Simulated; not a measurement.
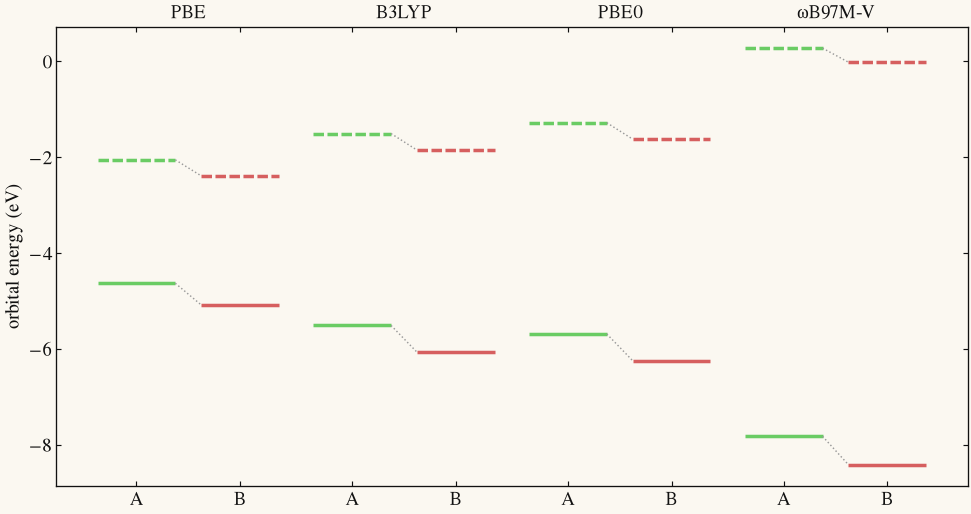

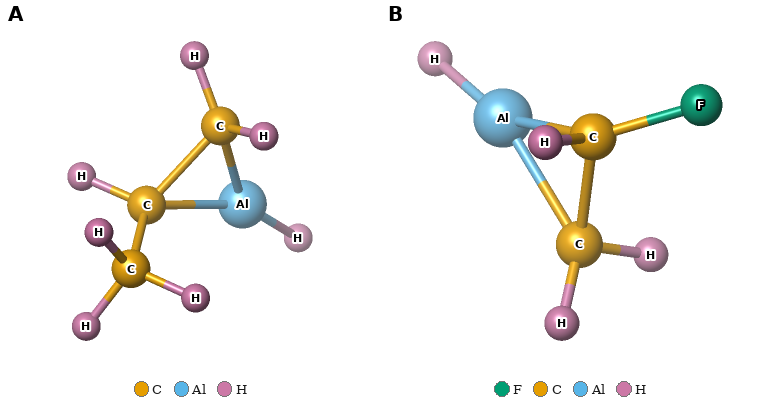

One change: A, C₃H₇Al (SMILES C[C@H]1[CH2][AlH]1), becomes B, C₂H₄AlF (SMILES F[C@@H]1[CH2][AlH]1). CH₃ on C is replaced by F. HOMO (solid) and LUMO (dashed) computed in def2-TZVPP at PBE0-D4/def2-TZVP geometries, both minima by their frequencies, gas phase. Empty levels above zero depend strongly on the basis.

Q: What does the change do to HOMO and LUMO?

A: PBE: the HOMO falls by 0.45 eV, the LUMO falls by 0.33 eV, and the separation goes from 2.58 to 2.69 eV. B3LYP: the HOMO falls by 0.56 eV, the LUMO falls by 0.34 eV, and the separation goes from 4.01 to 4.22 eV. PBE0: the HOMO falls by 0.56 eV, the LUMO falls by 0.34 eV, and the separation goes from 4.41 to 4.63 eV. ωB97M-V: the HOMO falls by 0.59 eV, the LUMO falls by 0.29 eV, and the separation goes from 8.10 to 8.40 eV.

Q: Do the functionals agree on the effect?

A: They agree on the direction for both levels; the HOMO shift lies between −0.59 and −0.45 eV and the LUMO shift between −0.34 and −0.29 eV, while the separations themselves differ by up to 5.7 eV between functionals.
